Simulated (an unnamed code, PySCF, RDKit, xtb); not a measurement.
# BSiH5: a search for the lowest isomer, part 2 of 4

Only the formula BSiH5 is given. Aim: find the structure of lowest free energy at 298.15 K, then its properties.

xtb, the unnamed code and PySCF; isolated molecules. The steps go on from the part before.

## (5) Refinement at PBE0-D3(BJ)/def2-SVP

3 candidates are relaxed at PBE0-D3(BJ)/def2-SVP (chosen among the lowest in one piece, with other spins of them); 1 did not finish. The first, c898:

Input file calc.py:

```python
from pyscf import gto, dft
from pyscf.geomopt.geometric_solver import kernel as optimise

mol = gto.M(
    atom='''
B     -0.138141    -0.328774    -0.828786
Si     0.634171    -0.697293     0.930019
H     -0.363978    -0.657498     2.012431
H      1.695361     0.220247     1.373093
H      1.243296    -2.035523     1.017334
H     -0.988913    -1.002198    -1.268447
H      0.216905     0.566109    -1.494184
''',
    basis='def2-svp',
    verbose=3,
    max_memory=1860,
    spin=0,
    charge=0,
)

ks = dft.RKS(mol)
ks.xc = 'pbe0'
ks = ks.density_fit(auxbasis='def2-universal-jkfit')
ks.disp = 'd3bj'
ks.conv_tol = 1e-10
ks.max_cycle = 100
ks.grids.level = 4
converged, mol_eq = optimise(ks, maxsteps=100, convergence_set='GAU_TIGHT')
print('converged:', converged)
print(mol_eq.tostring())

ks.reset(mol_eq)
mol = mol_eq
ks.kernel()
if not ks.converged:
    ks = ks.newton().run(ks.mo_coeff, ks.mo_occ)
energy = ks.e_tot
print('E = %.10f Eh' % energy)
```

Launch:

```console
$ OMP_NUM_THREADS=1 python calc.py
```

Output:

```text
#|     Arguments passed to driver run_optimizer():      |#
convergence_set           GAU_TIGHT
maxiter                   100
----------------------------------------------------------
Custom engine selected.
Bonds will be generated from interatomic distances less than 1.20 times sum of covalent radii
21 internal coordinates being used (instead of 21 Cartesians)
Internal coordinate system (atoms numbered from 1):
Distance 1-2
Distance 1-6
Distance 1-7
Distance 2-3
Distance 2-4
Distance 2-5
Angle 2-1-7
Angle 6-1-7
Angle 1-2-3
Angle 1-2-4
Angle 1-2-5
Angle 3-2-4
Angle 3-2-5
Angle 4-2-5
Out-of-Plane 1-2-6-7
Dihedral 6-1-2-3
Dihedral 6-1-2-4
Dihedral 6-1-2-5
Dihedral 7-1-2-3
Dihedral 7-1-2-4
Dihedral 7-1-2-5
Translation-X 1-7
Translation-Y 1-7
Translation-Z 1-7
Rotation-A 1-7
Rotation-B 1-7
Rotation-C 1-7
> ===== Optimization Info: ====
> Job type: Energy minimization
> Maximum number of optimization cycles: 100
> Initial / maximum trust radius (Angstrom): 0.100 / 0.300
> Convergence Criteria:
> Will converge when all 5 criteria are reached:
>  |Delta-E| < 1.00e-06
>  RMS-Grad  < 1.00e-05
>  Max-Grad  < 1.50e-05
>  RMS-Disp  < 4.00e-05
>  Max-Disp  < 6.00e-05
> === End Optimization Info ===

Geometry optimization cycle 1
Cartesian coordinates (Angstrom)
 Atom        New coordinates             dX        dY        dZ
   B  -0.138141  -0.328774  -0.828786    0.000000  0.000000  0.000000
  Si   0.634171  -0.697293   0.930019    0.000000  0.000000  0.000000
   H  -0.363978  -0.657498   2.012431    0.000000  0.000000  0.000000
   H   1.695361   0.220247   1.373093    0.000000  0.000000  0.000000
   H   1.243296  -2.035523   1.017334    0.000000  0.000000  0.000000
   H  -0.988913  -1.002198  -1.268447    0.000000  0.000000  0.000000
   H   0.216905   0.566109  -1.494184    0.000000  0.000000  0.000000

WARN: Mole.unit (angstrom) is changed to Bohr

converged SCF energy = -317.009692240403
--------------- DFRKS_Scanner gradients ---------------
         x                y                z
0 B    -0.0003605993     0.0003516055    -0.0012326415
1 Si    -0.0082897322    -0.0000116846    -0.0132992085
2 H     0.0104324180    -0.0001131329    -0.0049919171
3 H    -0.0070819907    -0.0081034777    -0.0002273460
4 H    -0.0024289279     0.0109165467     0.0029545709
5 H     0.0138559231     0.0116862804     0.0062332975
6 H    -0.0061278017    -0.0147255949     0.0105623077
----------------------------------------------
cycle 1: E = -317.00969224  dE = -317.01  norm(grad) = 0.0369346
Step    0 : Gradient = 1.396e-02/1.917e-02 (rms/max) Energy = -317.0096922404
Hessian Eigenvalues: 2.30000e-02 2.64786e-02 5.00000e-02 ... 1.81963e-01 2.69312e-01 2.69658e-01

Geometry optimization cycle 2
Cartesian coordinates (Angstrom)
 Atom        New coordinates             dX        dY        dZ
   B  -0.139667  -0.319265  -0.843673   -0.001526  0.009509 -0.014887
  Si   0.656416  -0.695739   0.963751    0.022245  0.001554  0.033732
   H  -0.405018  -0.660467   2.029139   -0.041040 -0.002969  0.016708
   H   1.737013   0.251475   1.397159    0.041652  0.031228  0.024066
   H   1.248360  -2.078083   1.005455    0.005064 -0.042560 -0.011879
   H  -1.016317  -1.033247  -1.270011   -0.027404 -0.031049 -0.001564
   H   0.217967   0.600356  -1.540290    0.001062  0.034247 -0.046106
converged SCF energy = -317.013517059689
--------------- DFRKS_Scanner gradients ---------------
         x                y                z
0 B     0.0005827640    -0.0000072364     0.0009314037
1 Si    -0.0034946048     0.0002638827    -0.0059857927
2 H     0.0004036520    -0.0000663490     0.0020540469
3 H     0.0011858304     0.0003274653     0.0014565976
4 H     0.0011730579    -0.0007269710     0.0015795501
5 H     0.0002190683     0.0002736495    -0.0000185836
6 H    -0.0000707509    -0.0000634426    -0.0000181986
----------------------------------------------
cycle 2: E = -317.01351706  dE = -0.00382482  norm(grad) = 0.0078659
Step    1 : Displace = 4.505e-02/5.745e-02 (rms/max) Trust = 1.000e-01 (=) Grad = 2.973e-03/6.936e-03 (rms/max) E (change) = -317.0135170597 (-3.825e-03) Quality = 1.024
Hessian Eigenvalues: 2.30000e-02 2.64786e-02 5.00000e-02 ... 1.96612e-01 2.69388e-01 2.76976e-01

Geometry optimization cycle 3
Cartesian coordinates (Angstrom)
 Atom        New coordinates             dX        dY        dZ
   B  -0.136834  -0.319643  -0.838494    0.002833 -0.000378  0.005179
  Si   0.663858  -0.693809   0.973057    0.007442  0.001930  0.009306
   H  -0.414897  -0.659017   2.017109   -0.009879  0.001449 -0.012030
   H   1.740780   0.256302   1.396572    0.003768  0.004827 -0.000587
   H   1.241943  -2.079624   0.991248   -0.006417 -0.001540 -0.014207
   H  -1.014367  -1.038963  -1.259020    0.001950 -0.005716  0.010991
   H   0.218349   0.599705  -1.538865    0.000382 -0.000651  0.001425
converged SCF energy = -317.01367397999
--------------- DFRKS_Scanner gradients ---------------
         x                y                z
0 B     0.0001470300    -0.0000118554     0.0002590199
1 Si    -0.0009292833     0.0000470026    -0.0015636695
2 H     0.0001302389    -0.0000627979     0.0006715122
3 H     0.0003870242     0.0001522750     0.0004125182
4 H     0.0003501581    -0.0002508035     0.0005372259
5 H    -0.0003195442    -0.0002552571    -0.0001637062
6 H     0.0002332218     0.0003823860    -0.0001538236
----------------------------------------------
cycle 3: E = -317.01367398  dE = -0.00015692  norm(grad) = 0.0022599
Step    2 : Displace = 1.114e-02/1.567e-02 (rms/max) Trust = 1.414e-01 (+) Grad = 8.542e-04/1.820e-03 (rms/max) E (change) = -317.0136739800 (-1.569e-04) Quality = 1.304
Hessian Eigenvalues: 2.30000e-02 2.64787e-02 4.99999e-02 ... 1.89809e-01 2.69539e-01 2.77501e-01

Geometry optimization cycle 4
Cartesian coordinates (Angstrom)
 Atom        New coordinates             dX        dY        dZ
   B  -0.134553  -0.319328  -0.835299    0.002281  0.000315  0.003196
  Si   0.667256  -0.692528   0.976732    0.003398  0.001281  0.003675
   H  -0.420441  -0.657715   2.009712   -0.005543  0.001302 -0.007397
   H   1.742636   0.257789   1.397501    0.001855  0.001487  0.000928
   H   1.238371  -2.080025   0.982608   -0.003572 -0.000401 -0.008640
   H  -1.011323  -1.041423  -1.250721    0.003044 -0.002460  0.008298
   H   0.217012   0.598077  -1.538824   -0.001337 -0.001628  0.000041
converged SCF energy = -317.013694021453
--------------- DFRKS_Scanner gradients ---------------
         x                y                z
0 B    -0.0001380906    -0.0000133539    -0.0002025400
1 Si     0.0000592418    -0.0000500434     0.0001633897
2 H     0.0000108466    -0.0000220923     0.0000094644
3 H    -0.0000121152     0.0000419624    -0.0000775408
4 H    -0.0000120080    -0.0000020545     0.0000240037
5 H    -0.0000557980    -0.0000858297     0.0000284035
6 H     0.0001467303     0.0001323158     0.0000539326
----------------------------------------------
cycle 4: E = -317.013694021  dE = -2.00415e-05  norm(grad) = 0.000394402
Step    3 : Displace = 6.677e-03/9.374e-03 (rms/max) Trust = 2.000e-01 (+) Grad = 1.491e-04/2.455e-04 (rms/max) E (change) = -317.0136940215 (-2.004e-05) Quality = 1.037
Hessian Eigenvalues: 2.30000e-02 2.64787e-02 4.99994e-02 ... 1.92050e-01 2.69549e-01 2.73460e-01

Geometry optimization cycle 5
Cartesian coordinates (Angstrom)
 Atom        New coordinates             dX        dY        dZ
   B  -0.134140  -0.319100  -0.834979    0.000413  0.000228  0.000319
  Si   0.667593  -0.692122   0.976693    0.000338  0.000406 -0.000039
   H  -0.420869  -0.657422   2.008826   -0.000428  0.000293 -0.000885
   H   1.743134   0.257263   1.399012    0.000498 -0.000526  0.001511
   H   1.238080  -2.079851   0.981631   -0.000291  0.000174 -0.000977
   H  -1.010749  -1.041558  -1.249624    0.000574 -0.000135  0.001098
   H   0.216002   0.597565  -1.539780   -0.001009 -0.000512 -0.000956
converged SCF energy = -317.013694852445
--------------- DFRKS_Scanner gradients ---------------
         x                y                z
0 B    -0.0001096783    -0.0000161612    -0.0001542673
1 Si     0.0000481284    -0.0000292511     0.0001177967
2 H     0.0000087064    -0.0000095644    -0.0000135205
3 H    -0.0000149258     0.0000223086    -0.0000547239
4 H    -0.0000154155     0.0000111934     0.0000016112
5 H     0.0000091805    -0.0000114347     0.0000306757
6 H     0.0000728192     0.0000338058     0.0000715505
----------------------------------------------
cycle 5: E = -317.013694852  dE = -8.30993e-07  norm(grad) = 0.00026512
Step    4 : Displace = 1.151e-03/1.653e-03 (rms/max) Trust = 2.828e-01 (+) Grad = 1.002e-04/1.900e-04 (rms/max) E (change) = -317.0136948524 (-8.310e-07) Quality = 1.535
Hessian Eigenvalues: 2.29997e-02 2.64788e-02 4.98945e-02 ... 1.90787e-01 2.69458e-01 2.98812e-01

Geometry optimization cycle 6
Cartesian coordinates (Angstrom)
 Atom        New coordinates             dX        dY        dZ
   B  -0.133475  -0.318536  -0.834746    0.000665  0.000564  0.000233
  Si   0.667991  -0.691578   0.976531    0.000398  0.000544 -0.000162
   H  -0.421341  -0.657135   2.007821   -0.000472  0.000287 -0.001006
   H   1.743842   0.256317   1.401412    0.000708 -0.000946  0.002401
   H   1.237729  -2.079667   0.980539   -0.000350  0.000183 -0.001093
   H  -1.009992  -1.041948  -1.247903    0.000757 -0.000390  0.001721
   H   0.214510   0.597162  -1.541717   -0.001492 -0.000403 -0.001937
converged SCF energy = -317.013695325175
--------------- DFRKS_Scanner gradients ---------------
         x                y                z
0 B    -0.0000186820    -0.0000021541    -0.0000272965
1 Si    -0.0000054257    -0.0000075131     0.0000019128
2 H     0.0000027486     0.0000044032    -0.0000064700
3 H    -0.0000063836    -0.0000015368    -0.0000078526
4 H    -0.0000003319     0.0000068882    -0.0000045254
5 H     0.0000282836     0.0000184950     0.0000201328
6 H    -0.0000013726    -0.0000176870     0.0000232338
----------------------------------------------
cycle 6: E = -317.013695325  dE = -4.7273e-07  norm(grad) = 6.19015e-05
Step    5 : Displace = 1.729e-03/2.628e-03 (rms/max) Trust = 3.000e-01 (+) Grad = 2.340e-05/3.934e-05 (rms/max) E (change) = -317.0136953252 (-4.727e-07) Quality = 1.040
Hessian Eigenvalues: 2.29992e-02 2.64787e-02 4.92440e-02 ... 1.90471e-01 2.69458e-01 3.00093e-01

Geometry optimization cycle 7
Cartesian coordinates (Angstrom)
 Atom        New coordinates             dX        dY        dZ
   B  -0.133454  -0.318528  -0.834749    0.000021  0.000008 -0.000003
  Si   0.668055  -0.691538   0.976554    0.000064  0.000040  0.000024
   H  -0.421311  -0.657167   2.007834    0.000030 -0.000032  0.000013
   H   1.743944   0.256257   1.401634    0.000102 -0.000060  0.000221
   H   1.237730  -2.079671   0.980568    0.000000 -0.000004  0.000029
   H  -1.010026  -1.041962  -1.247957   -0.000034 -0.000013 -0.000055
   H   0.214425   0.597148  -1.541875   -0.000085 -0.000013 -0.000158
converged SCF energy = -317.013695334643
--------------- DFRKS_Scanner gradients ---------------
         x                y                z
0 B    -0.0000042131    -0.0000024524    -0.0000031878
1 Si    -0.0000008744    -0.0000000558    -0.0000012470
2 H     0.0000002676     0.0000022054    -0.0000019299
3 H     0.0000000818    -0.0000003805     0.0000009432
4 H     0.0000003988     0.0000020052    -0.0000019538
5 H     0.0000050394     0.0000051999     0.0000008997
6 H    -0.0000018636    -0.0000056280     0.0000056120
----------------------------------------------
cycle 7: E = -317.013695335  dE = -9.46756e-09  norm(grad) = 1.31845e-05
Step    6 : Displace = 1.232e-04/2.296e-04 (rms/max) Trust = 3.000e-01 (=) Grad = 4.983e-06/8.163e-06 (rms/max) E (change) = -317.0136953346 (-9.468e-09) Quality = 1.094
Hessian Eigenvalues: 2.29882e-02 2.64781e-02 4.73244e-02 ... 1.92193e-01 2.57978e-01 2.71150e-01

Geometry optimization cycle 8
Cartesian coordinates (Angstrom)
 Atom        New coordinates             dX        dY        dZ
   B  -0.133423  -0.318510  -0.834752    0.000031  0.000019 -0.000003
  Si   0.668071  -0.691549   0.976567    0.000015 -0.000011  0.000012
   H  -0.421298  -0.657205   2.007853    0.000013 -0.000039  0.000018
   H   1.743961   0.256237   1.401662    0.000017 -0.000020  0.000028
   H   1.237728  -2.079694   0.980594   -0.000002 -0.000023  0.000026
   H  -1.010008  -1.041984  -1.247915    0.000019 -0.000022  0.000043
   H   0.214435   0.597165  -1.541922    0.000010  0.000016 -0.000048
converged SCF energy = -317.013695335235
--------------- DFRKS_Scanner gradients ---------------
         x                y                z
0 B    -0.0000001743     0.0000001259    -0.0000001451
1 Si    -0.0000011066    -0.0000003073    -0.0000013010
2 H    -0.0000002895     0.0000008787     0.0000002632
3 H     0.0000000029    -0.0000000645     0.0000003545
4 H     0.0000005797     0.0000000654    -0.0000002063
5 H    -0.0000000633    -0.0000004045     0.0000003949
6 H    -0.0000001114     0.0000006011    -0.0000002240
----------------------------------------------
cycle 8: E = -317.013695335  dE = -5.92195e-10  norm(grad) = 2.2944e-06
Step    7 : Displace = 3.462e-05/6.583e-05 (rms/max) Trust = 3.000e-01 (=) Grad = 8.672e-07/1.735e-06 (rms/max) E (change) = -317.0136953352 (-5.922e-10) Quality = 0.851
Hessian Eigenvalues: 2.28399e-02 2.64754e-02 4.19187e-02 ... 2.07656e-01 2.66156e-01 2.77864e-01

Geometry optimization cycle 9
Cartesian coordinates (Angstrom)
 Atom        New coordinates             dX        dY        dZ
   B  -0.133409  -0.318520  -0.834741    0.000014 -0.000010  0.000011
  Si   0.668085  -0.691561   0.976581    0.000014 -0.000012  0.000014
   H  -0.421283  -0.657227   2.007867    0.000015 -0.000022  0.000014
   H   1.743974   0.256230   1.401667    0.000013 -0.000007  0.000005
   H   1.237735  -2.079709   0.980610    0.000008 -0.000014  0.000016
   H  -1.009998  -1.041984  -1.247917    0.000009  0.000000 -0.000002
   H   0.214459   0.597155  -1.541908    0.000024 -0.000010  0.000014
converged SCF energy = -317.013695335273
--------------- DFRKS_Scanner gradients ---------------
         x                y                z
0 B    -0.0000000247     0.0000000722     0.0000001701
1 Si     0.0000001564    -0.0000002840     0.0000007026
2 H    -0.0000001738     0.0000003446    -0.0000001511
3 H    -0.0000000674     0.0000001804    -0.0000001055
4 H    -0.0000000897     0.0000002083    -0.0000001337
5 H    -0.0000010325    -0.0000009133    -0.0000004699
6 H     0.0000000691     0.0000012865    -0.0000008766
----------------------------------------------
cycle 9: E = -317.013695335  dE = -3.83693e-11  norm(grad) = 2.33927e-06
Step    8 : Displace = 8.811e-06/1.270e-05 (rms/max) Trust = 3.000e-01 (=) Grad = 8.842e-07/1.558e-06 (rms/max) E (change) = -317.0136953353 (-3.837e-11) Quality = 0.618
Hessian Eigenvalues: 2.28399e-02 2.64754e-02 4.19187e-02 ... 2.07656e-01 2.66156e-01 2.77864e-01
Converged! =D

converged: True
B          -0.13340867       -0.31851963       -0.83474131
Si          0.66808480       -0.69156120        0.97658076
H          -0.42128320       -0.65722711        2.00786664
H           1.74397352        0.25622982        1.40166680
H           1.23773544       -2.07970863        0.98061021
H          -1.00999836       -1.04198352       -1.24791667
H           0.21445871        0.59715537       -1.54190802
converged SCF energy = -317.013695335276
E = -317.0136953353 Eh
```

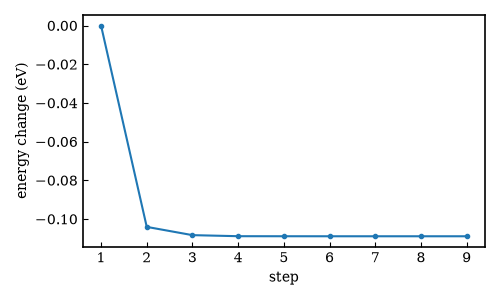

Energy along the run, all evaluated steps.

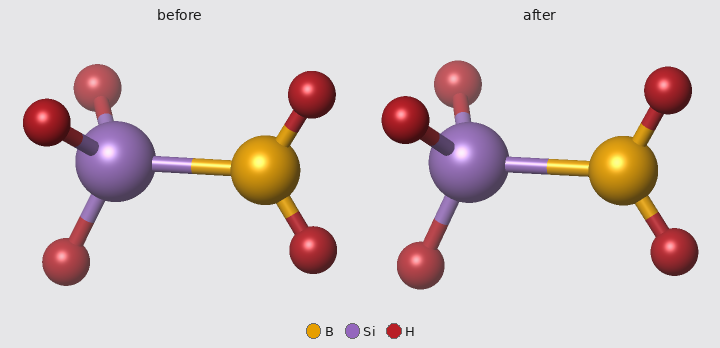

Before and after, at one scale.

After the run. Bond lengths: B1–Si2 2.016 Å, Si2–H3 1.500 Å, Si2–H4 1.496 Å, Si2–H5 1.500 Å, B1–H6 1.209 Å, B1–H7 1.208 Å. Angles: B1–Si2–H3 108.9°, B1–Si2–H4 115.1°, B1–Si2–H5 108.9°, Si2–B1–H6 119.0°, Si2–B1–H7 123.5°, H3–Si2–H4 108.2°, H3–Si2–H5 107.2°, H4–Si2–H5 108.2°, H6–B1–H7 117.5°.

## (6) Ranking at PBE0-D3(BJ)/def2-SVP

| label | spin | r2SCAN-D4/def2-SVP (kcal/mol) | PBE0-D3(BJ)/def2-SVP, relaxed (kcal/mol) | note |
| --- | --- | --- | --- | --- |
| c898 | singlet | 0.0 | 0.0 |  |
| c510 | singlet | 15.2 | 0.8 | rearranged to [H]1[BH2][SiH2]1 ‡ |

‡ marks the bonded skeleton alone, with all bonds drawn single: no Lewis structure was assigned that passes a check against the bond lengths.

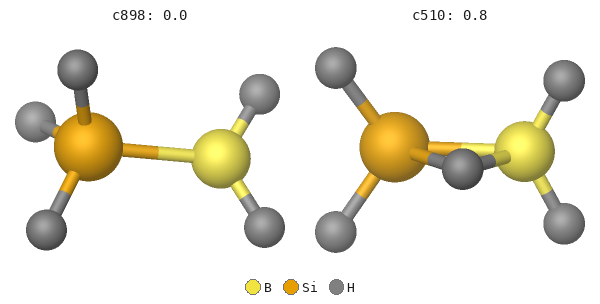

The relaxed structures, with energies at PBE0-D3(BJ)/def2-SVP in kcal/mol.

## (7) Harmonic analysis of the finalists

The lowest few in one piece go on as finalists. Harmonic vibrations at PBE0-D3(BJ)/def2-SVP test each finalist and give the zero-point energy and the thermal terms. The first, c898:

Input file input.yaml:

```yaml
crystal:
  periodic: [false, false, false]
  atoms:
    - symbol: B
      position_ang: [-0.133409, -0.318520, -0.834741]
    - symbol: Si
      position_ang: [0.668085, -0.691561, 0.976581]
    - symbol: H
      position_ang: [-0.421283, -0.657227, 2.007867]
    - symbol: H
      position_ang: [1.743974, 0.256230, 1.401667]
    - symbol: H
      position_ang: [1.237735, -2.079709, 0.980610]
    - symbol: H
      position_ang: [-1.009998, -1.041984, -1.247917]
    - symbol: H
      position_ang: [0.214459, 0.597155, -1.541908]
basis:
  gaussian:
    orbitals: def2-SVP
phonons: {}
hamiltonian:
  xc: pbe0
  dispersion: d3bj
scf:
  lower_state_search: off
```

Launch:

```console
$ dft run input.yaml --threads 1 --pin off --max-ram 2610MiB --events-out events.jsonl --progress --plain --runs-dir runs
```

Output, cut to the lines that bear on the results:

```text
Warning: RAYON_NUM_THREADS=1 ignored (pool sized by the plan → 1); use --threads N
Functional definition: PBE0
  name "PBE0"
[...]
613 factors; integrals over basis functions are off by at most 2.8e-4 eV
[...]
mean field -8626.29776695 eV, -317.0105958209 hartree, gradient 2.3e-6 eV, S^2 0.000000; 0 other end points of the search recorded, 0 dependent functions left out
[...]
reference -8626.29779186 eV, -317.0105967363 hartree; 12, 12 occupied and 45, 45 virtual orbitals, 613 factors
[...]
WARN: phonons: modes at or below zero, which the zero-point energy, F, S and C_V leave out: 1, the lowest at -77.84 cm⁻¹. A minimum has none, and a first-order saddle one
[...]
Atom 4 at     1.237735    -2.079709     0.980610 Å, force    -0.000740     0.001520    -0.000338 eV/Å
Atom 5 at    -1.009998    -1.041984    -1.247917 Å, force     0.001135     0.000910     0.000571 eV/Å
Atom 6 at     0.214459     0.597155    -1.541908 Å, force    -0.000114    -0.000711     0.000770 eV/Å
Dipole moment:    -0.032828     0.019701    -0.080282 e Å
Vibrations: -77.84 420.46 438.46 639.14 742.01 877.34 901.60 928.26 955.81 1156.71 2202.43 2203.71 2230.22 2584.71 2684.81 cm⁻¹, zero-point energy 1.175722 eV
Checks for a lower state left out: stability, starts, cluster_reference, orbital_swaps, neighbouring_geometries, increment
```

Wall time 78 s (1 thread of Intel Xeon at 2.50GHz (Skylake/Cascade Lake), shared host).

(Part 2 of 4 ends here.)
